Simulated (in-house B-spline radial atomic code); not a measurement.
**Np⁴⁶⁺: excited configurations**

How much energy does it take to promote electrons of Np⁴⁶⁺ to other shells? Each configuration is solved by itself and compared with the reference.

The numbers are computed with in-house B-spline radial atomic code version 1 (non-relativistic Hartree-Fock, average of configuration, point nucleus, basis-set limit), except any that are marked as measured or tabulated.

**1. The atom as given**

- element: neptunium (Z = 93)
- charge: +46
- electrons: 47
- configuration: [Kr] 4d10 4f1
- Hamiltonian: non-relativistic
- nucleus: point

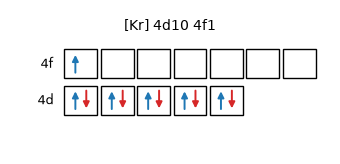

The shells outside the core, filled by Hund's rule for the drawing.

The boxes draw the filling by Hund's rule, which heavy ions in jj coupling don't follow; these runs average over all states of the configuration.

Settings of the run:

```ini
Z = 93
electrons = 47.0
configuration = [Kr] 4d10 4f1
hamiltonian = nr
method = hf
spin_polarised = False
```

From the earlier run of the reference: total energy -24972.406572 hartree. Levels, eight at most:

```csv
orbital,occupation,energy (eV),<r> (bohr)
2p,6,-19627.1,0.05738
3s,2,-6690.01,0.1673
3p,6,-6398.89,0.1586
3d,10,-5866.32,0.1374
4s,2,-3007.38,0.3345
4p,6,-2869.53,0.3309
4d,10,-2617.93,0.3198
4f,1,-2324.22,0.2907
```

**2. Run with [Kr] 4d9 6d1 6g1**

Settings of the run:

```ini
Z = 93
electrons = 47.0
configuration = [Kr] 4d9 6d1 6g1
hamiltonian = nr
method = hf
spin_polarised = False
```

**Question.** How far above the reference does each configuration lie (order and size, in eV)?

**Answer**, as computed:

| net move | configuration | energy above the reference (eV) | largest <r> (bohr) |
| --- | --- | --- | --- |
| 4d, 4f → 6d, 6g | [Kr] 4d9 6d1 6g1 | 3097.30 | 0.897 |

**Reading.** The promotion costs 3097.30 eV. Koopmans' estimate of the ionisation threshold is 2324.22 eV; 1 configuration exceeds it by over 2 % and could autoionise. Two partly filled shells share a symmetry and can mix in the average, which may lower the energy, for: 4d, 4f → 6d, 6g. These are averages over configurations, without correlation, not spectroscopic levels.

Of two timed runs behind this, the shorter took 0.09 s of wall time and the longer 0.17 s, on one thread (processor not recorded).
